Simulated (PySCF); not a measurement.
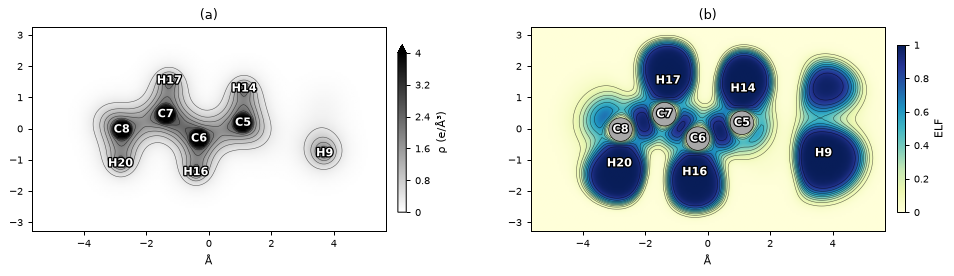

The picture shows: C$_{5}$H$_{12}$BFO (SMILES [BH3-][O+](CF)C/C=C/C). (a) electron density; (b) electron localisation function on the plane of atoms C5, C6 and C7. Grey discs cover the atomic cores in the ELF map.

Geometry: GFN2-xTB.

The calculation used PySCF 2.14.0, PBE0/pcSseg-1, SCF density, gas phase, non-relativistic.

```
atom    x (Å)    y (Å)    z (Å)
   B  -2.8778   0.9360  -0.1584
   O  -1.3516   0.3239  -0.5391
   C  -1.3486  -1.0084  -0.8940
   F  -1.5948  -1.8233   0.1751
   C  -0.3425   0.6617   0.4320
   C   1.0327   0.4760  -0.1286
   C   1.9688  -0.2767   0.4285
   C   3.3485  -0.4460  -0.1058
   H  -2.6762   2.1010  -0.0841
   H  -3.2011   0.4262   0.8614
   H  -3.5263   0.6203  -1.0989
   H  -0.3639  -1.3093  -1.2864
   H  -2.1503  -1.1687  -1.6214
   H  -0.4890   0.0687   1.3413
   H  -0.5296   1.7133   0.6614
   H   1.2310   1.0134  -1.0471
   H   1.7537  -0.8097   1.3462
   H   3.5478  -1.4987  -0.3022
   H   4.0764  -0.1082   0.6306
   H   3.4877   0.1192  -1.0234
```

**Read the bonding off the picture.**

The plane passes through C and H nuclei.
C–C (1.32 Å): ρ at the midpoint is about 2.3 e/Å³; the ELF peaks at about 0.90 between the atoms (a multiple bond).
C–H (1.08 Å): ρ is about 2 e/Å³ halfway; the ELF climbs to about 1 towards the hydrogen, as it does in any bond to H; a covalent bond by its length.
C–C (1.49 Å): ρ at the midpoint is about 1.7 e/Å³; the ELF peaks at about 0.95 between the atoms (a covalent bond).

A run of the PBE0/pcSseg-1 NMR shielding calculation behind this (20 atoms in its input) took 63 s on one thread of Intel Xeon, with a peak memory of 0.96 GiB. The host was shared, so the time is rough.
